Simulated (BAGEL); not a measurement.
# GeH2Cl2 (dichlorogermane) at HF/STO-3G (density fitting with qzvpp-jkfit)

Aim: the vertical singlet–triplet gap of GeH2Cl2 (dichlorogermane) at HF/STO-3G (density fitting with qzvpp-jkfit), from 2 runs. 

The calculation is run with BAGEL 1.2.2.

2 further runs of the same task are left out: 2 set aside as unsound or not needed.

## Step 1: The system as given

GeH2Cl2 has 5 atoms, charge 0, and is taken as a singlet. SMILES: `[Cl][GeH2][Cl]`. Geometry: relaxed at PBE0-D4/def2-TZVP.

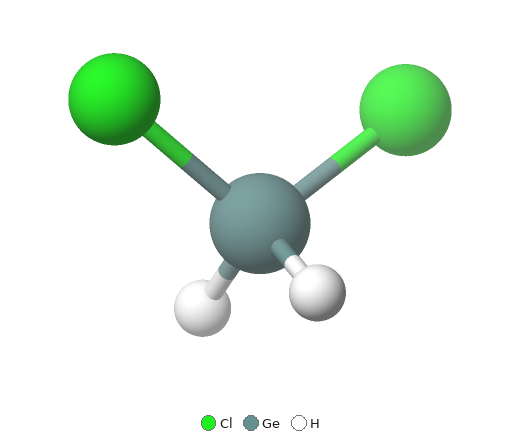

Viewed from a chosen angle; chlorine green, germanium teal, hydrogen white.

## Step 2: A single-point energy at HF/STO-3G (density fitting with qzvpp-jkfit)

input.json

```json
{ "bagel": [

{
  "title": "molecule",
  "basis": "sto-3g",
  "df_basis": "qzvpp-jkfit",
  "angstrom": true,
  "geometry": [
    { "atom": "Cl", "xyz": [      -1.771500,      -0.157700,       0.977200 ] },
    { "atom": "Ge", "xyz": [       0.027400,       0.080300,      -0.156400 ] },
    { "atom": "Cl", "xyz": [       1.579400,      -1.030200,       0.811000 ] },
    { "atom": "H", "xyz": [      -0.198900,      -0.525000,      -1.541400 ] },
    { "atom": "H", "xyz": [       0.413600,       1.558900,      -0.131900 ] }
  ]
},

{
  "title": "hf"
},

{
  "title": "print",
  "file": "orbitals.molden",
  "orbitals": true
}

]}
```

The run is started by

```sh
$ BAGEL_NUM_THREADS=1 BAGEL input.json > input.out
```

Standard output:

```text
* using 1 threads per process

  ===============================================================
  ===============================================================

  *** Geometry ***

  { "atom" : "Cl", "xyz" : [     -3.347650,     -0.298010,      1.846640 ] },
  { "atom" : "Ge", "xyz" : [      0.051778,      0.151745,     -0.295553 ] },
  { "atom" : "Cl", "xyz" : [      2.984633,     -1.946796,      1.532568 ] },
  { "atom" : "H", "xyz" : [     -0.375867,     -0.992106,     -2.912824 ] },
  { "atom" : "H", "xyz" : [      0.781591,      2.945894,     -0.249255 ] },

  Number of auxiliary basis functions:      558

  Since a DF basis is specified, we compute 2- and 3-index integrals:
    o Being stored without compression. Storage requirement is 0.006 GB

  Number of basis functions:       38
  Number of electrons      :       68

    * METHOD: MOLECULE                             0.16

  *** RHF ***

  === Nuclear Repulsion ===
   347.6002204613

      * DIIS with orbital gradients will be used.

  === RHF iteration (sto-3g) ===
      0      -2962.13984096          0.00755453           0.04
      1      -2962.19338438          0.00114553           0.03
      2      -2962.19479403          0.00036315           0.03
      3      -2962.19497367          0.00004766           0.04
      4      -2962.19497648          0.00000710           0.04
      5      -2962.19497654          0.00000089           0.03
      6      -2962.19497654          0.00000023           0.04
      7      -2962.19497654          0.00000002           0.05
      8      -2962.19497654          0.00000001           0.04
    * SCF iteration converged.

    * Permanent dipole moment:
           (   -0.126080,    -0.688626,     1.072908) a.u.

    * METHOD: HF                                   0.44

    * METHOD: PRINT                                0.00

  ===============================================================
```

Run time: 0.88 s. Hardware: 1 thread of Intel Xeon 6975P-C (Granite Rapids), shared host; peak memory 0.082 GiB.

## Step 3: The triplet

input.json

```json
{ "bagel" : [

{
  "title" : "molecule",
  "basis" : "sto-3g",
  "df_basis" : "qzvpp-jkfit",
  "angstrom" : true,
  "geometry" : [
    { "atom" : "Cl", "xyz" : [   -1.771500,   -0.157700,    0.977200 ] },
    { "atom" : "Ge", "xyz" : [    0.027400,    0.080300,   -0.156400 ] },
    { "atom" : "Cl", "xyz" : [    1.579400,   -1.030200,    0.811000 ] },
    { "atom" : "H", "xyz" : [   -0.198900,   -0.525000,   -1.541400 ] },
    { "atom" : "H", "xyz" : [    0.413600,    1.558900,   -0.131900 ] }
  ]
},
{
  "title" : "uhf",
  "nopen" : 2
},
{
  "title" : "print",
  "file" : "orbitals.molden",
  "orbitals" : true
}

]}
```

The run is started by

```sh
$ BAGEL_NUM_THREADS=1 BAGEL input.json > input.out
```

Standard output:

```text
* using 1 threads per process

  ===============================================================
  ===============================================================

  *** Geometry ***

  { "atom" : "Cl", "xyz" : [     -3.347650,     -0.298010,      1.846640 ] },
  { "atom" : "Ge", "xyz" : [      0.051778,      0.151745,     -0.295553 ] },
  { "atom" : "Cl", "xyz" : [      2.984633,     -1.946796,      1.532568 ] },
  { "atom" : "H", "xyz" : [     -0.375867,     -0.992106,     -2.912824 ] },
  { "atom" : "H", "xyz" : [      0.781591,      2.945894,     -0.249255 ] },

  Number of auxiliary basis functions:      558

  Since a DF basis is specified, we compute 2- and 3-index integrals:
    o Being stored without compression. Storage requirement is 0.006 GB

  Number of basis functions:       38
  Number of electrons      :       68

    * METHOD: MOLECULE                             0.16

  *** Open-shell HF ***

  === Nuclear Repulsion ===
   347.6002204613

      * DIIS with orbital gradients will be used.

  === UHF iteration (sto-3g) ===
      0      -2961.73083449          0.01445423           0.07
      1      -2961.81313186          0.00433222           0.06
      2      -2961.82357316          0.00252828           0.06
      3      -2961.82971369          0.00186830           0.06
      4      -2961.83564365          0.00061251           0.06
      5      -2961.83652973          0.00043193           0.06
      6      -2961.83719780          0.00013192           0.06
      7      -2961.83735832          0.00004220           0.06
      8      -2961.83737587          0.00002896           0.06
      9      -2961.83737730          0.00003160           0.06
     10      -2961.83737522          0.00001447           0.06
     11      -2961.83737567          0.00000318           0.06
     12      -2961.83737571          0.00000034           0.07
     13      -2961.83737571          0.00000015           0.06
     14      -2961.83737571          0.00000008           0.06
     15      -2961.83737571          0.00000007           0.06
[... 19 lines of this table left out ...]
     35      -2961.83737571          0.00000004           0.06
     36      -2961.83737571          0.00000003           0.06
     37      -2961.83737571          0.00000002           0.06
     38      -2961.83737571          0.00000002           0.06
     39      -2961.83737571          0.00000002           0.06
     40      -2961.83737571          0.00000002           0.06
     41      -2961.83737571          0.00000001           0.06
     42      -2961.83737571          0.00000001           0.06
    * SCF iteration converged.

    * S^2 (UHF) is 2.0076

    * Permanent dipole moment:
           (   -0.112072,    -0.612646,     0.954537) a.u.

    * METHOD: UHF                                  2.73

    * METHOD: PRINT                                0.00

  ===============================================================
```

It took 3.3 s on 1 thread of Intel Xeon 6975P-C (Granite Rapids), shared host; peak memory 0.083 GiB.

## Step 4: Results

Level: HF/STO-3G (density fitting with qzvpp-jkfit).

| quantity | value |
| --- | --- |
| singlet: total energy | -2962.19498 Eh |
| singlet: dipole moment | 3.26 D |
| singlet: HOMO energy | -10.57 eV |
| singlet: LUMO energy | 7.42 eV |
| singlet: HOMO–LUMO gap | 17.99 eV |
| triplet: total energy | -2961.83738 Eh |
| triplet: dipole moment | 2.90 D |
| triplet: ⟨S²⟩ | 2.008 |
| vertical energy of the triplet above the singlet | 9.731 eV |

What this shows: At this shape the triplet lies 9.73 eV (939 kJ/mol) above the singlet. In a minimal basis such a difference can be off by several eV, whatever the method.
